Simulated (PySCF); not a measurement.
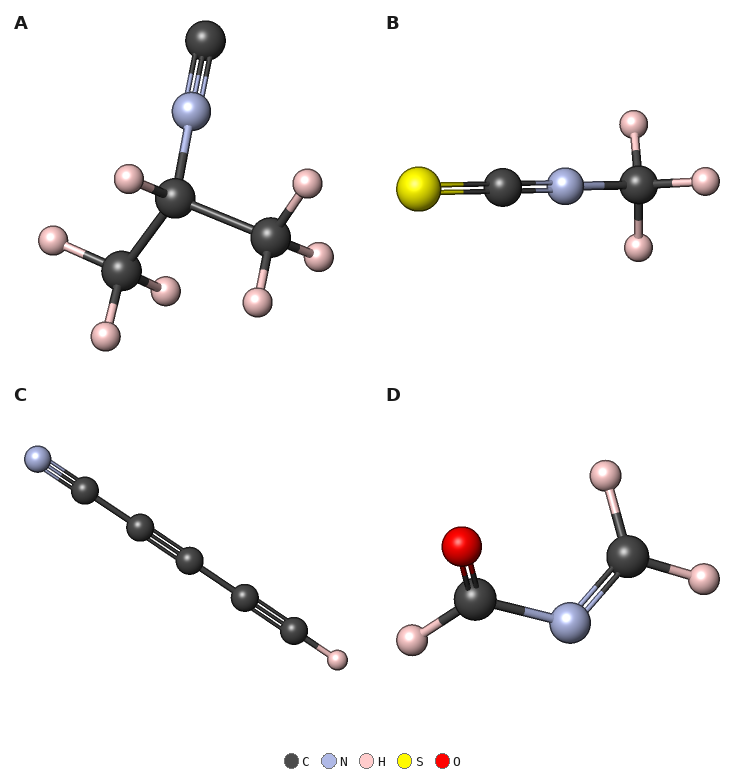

Source: calculation with PySCF.

### Which panel belongs to which SMILES?
(1) [C-]#[N+]C(C)C
(2) C#CC#CC#N
(3) CN=C=S
(4) C=NC=O

A is (1), B is (3), C is (2), D is (4).

Cost: 4 timed runs behind this (inputs of 7 to 12 atoms) took 14 to 42 s of wall time each, on one thread of Arm Neoverse N1 or Arm Neoverse V1. The hosts were shared with other jobs.
